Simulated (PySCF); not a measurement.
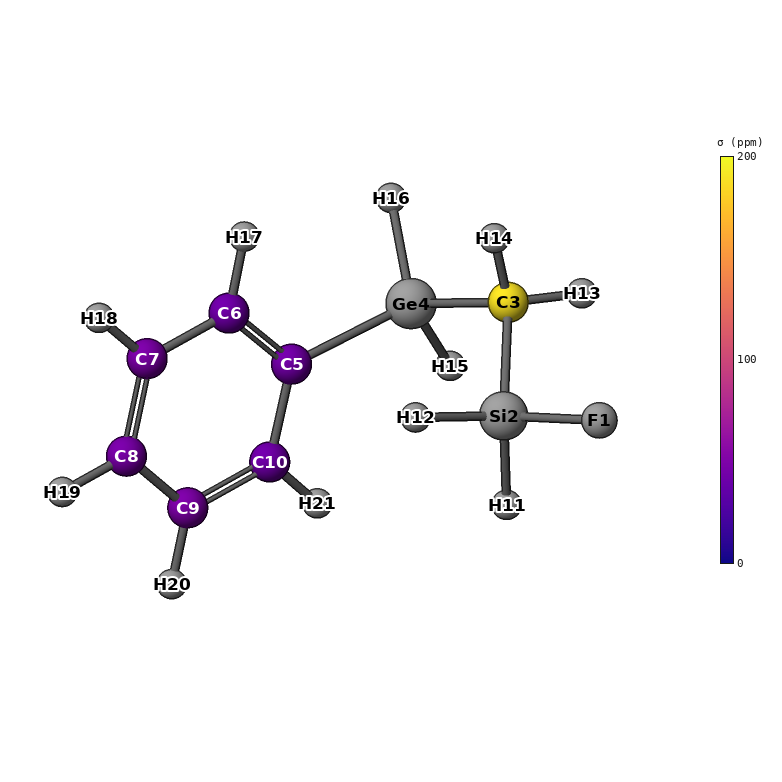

Atoms are coloured by their isotropic NMR shieldings (C only, the others grey). The geometry was computed by an optimisation with PBE0-D3(BJ)/def2-SVP. No frequency run is at hand to confirm it as a minimum. Properties computed with GIAO PBE0/pcSseg-1 NMR shielding, non-relativistic, IEF-PCM acetone (PySCF 2.14.0).

Give the isotropic NMR shieldings of the C atoms atom by atom.

| atom | σ (ppm) |
| --- | --- |
| C3 | 188.5 |
| C5 | 44.6 |
| C6 | 43.2 |
| C7 | 49.7 |
| C8 | 48.4 |
| C9 | 50.2 |
| C10 | 43.6 |

The PBE0/pcSseg-1 NMR shielding run behind this (21 atoms in its input) needed 74 s (wall time) on one thread of Intel Xeon Platinum 8488C, with a peak memory of 1.4 GiB. The host was shared with other jobs.
